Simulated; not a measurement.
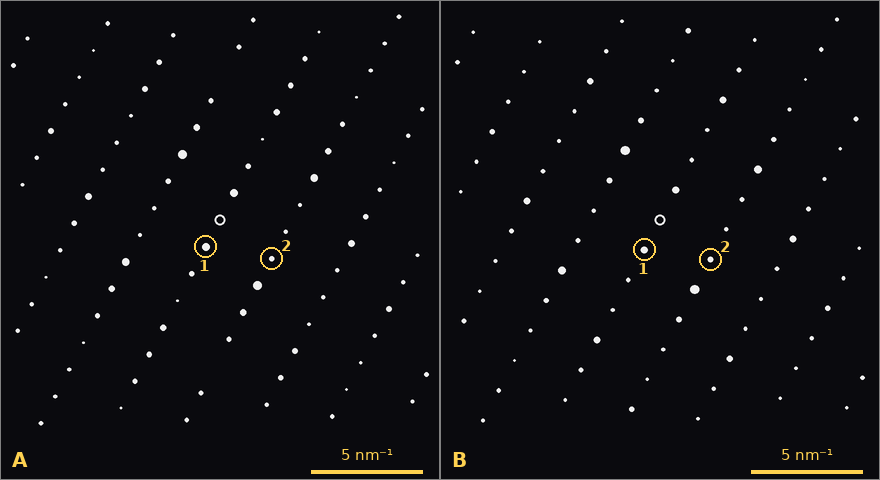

Kinematic electron diffraction patterns (200 kV, B = 0.5 Å², same scale) along [1-10] of the run's own cell, for the start and the end of one relaxation of NaEuS2 with the program, DFT PBEsol, scalar-relativistic, plane waves, PAW. k mesh 10×10×10. The start is a generated model structure, and the relaxation ends in the nearest stationary point of its symmetry, not necessarily the ground state. Spot 1 is -1 -1 -1 and spot 2 is 0 0 -1 in both.

Start structure:

```yaml
crystal:
  lattice:
    - [2.00164, 1.15565, 7.26672]
    - [-2.00164, 1.15565, 7.26672]
    - [0.00000, -2.31130, 7.26672]
  atoms:
    - { symbol: Na, position: [0.50000, 0.50000, 0.50000] }
    - { symbol: Eu, position: [0.00000, 0.00000, 0.00000] }
    - { symbol: S, position: [0.26670, 0.26670, 0.26670] }
    - { symbol: S, position: [0.73330, 0.73330, 0.73330] }
```

> Which pattern belongs to the start structure, and which to the relaxed one?

A is the start: its cell gives d(1) = 7.267 Å, d(2) = 3.424 Å and an angle of 81.0°. B is the relaxed structure, with d(1) = 6.512 Å (-10.4 %), d(2) = 3.441 Å (+0.5 %) and 79.9°.

> Name reflections whose intensity changes strongly on relaxation.

5 5 4 goes from 8.4 to 2 % of the strongest spot; 4 4 3 goes from 21 to 9.4 % of the strongest spot; 2 2 2 goes from 10 to 4.3 % of the strongest spot.

> Summarise the relaxation behind the change.

The volume changed by -8.9 % to 22.97 Å³ an atom; with the mean shift removed, the atoms moved by up to 0.20 Å relative to the cell (S most); the space group stayed R-3m (No. 166); the free energy fell by 72 meV an atom. Relaxed cell: a = 6.916 Å, b = 6.916 Å, c = 6.916 Å, α = 33.93°, β = 33.93°, γ = 33.93°.

Run time: the PBEsol cell relaxation behind this (4 atoms in its input) took 72 s of wall time on 4 threads of Arm Neoverse V2, with a peak memory of 0.78 GiB. The command was `dft run input.yaml --threads 4 --pin off --max-ram 8192MiB --backend cpu --events-out ev --progress --plain --runs-dir out`. The host was shared, so the time is rough. The program was a development build.
